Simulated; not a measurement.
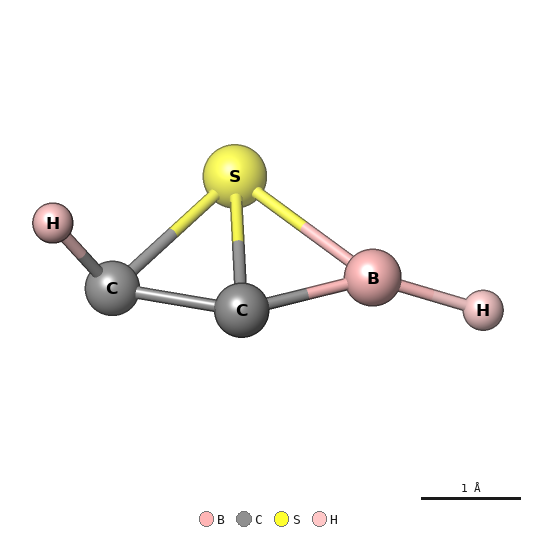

Atoms fade into the background with distance from the viewer. The species has charge −1 and is a spin singlet. The geometry was computed by an optimisation with PBE-D4/def2-SVPD. No frequency run is at hand to confirm it as a minimum. Masses are those of the most abundant isotopes; constants are for the rigid equilibrium geometry.

Classify the rotor and give the rotational constants (cm⁻¹).

An asymmetric top (C1): A = 0.346, B = 0.326, C = 0.171 cm⁻¹. Ray's parameter κ is 0.78, nearer the oblate limit.

The calculation behind this (6 atoms in its input) needed 15 s of wall time on 2 threads of Intel Xeon Platinum 8559C. The host was shared, so the time is rough. The program was a development build.
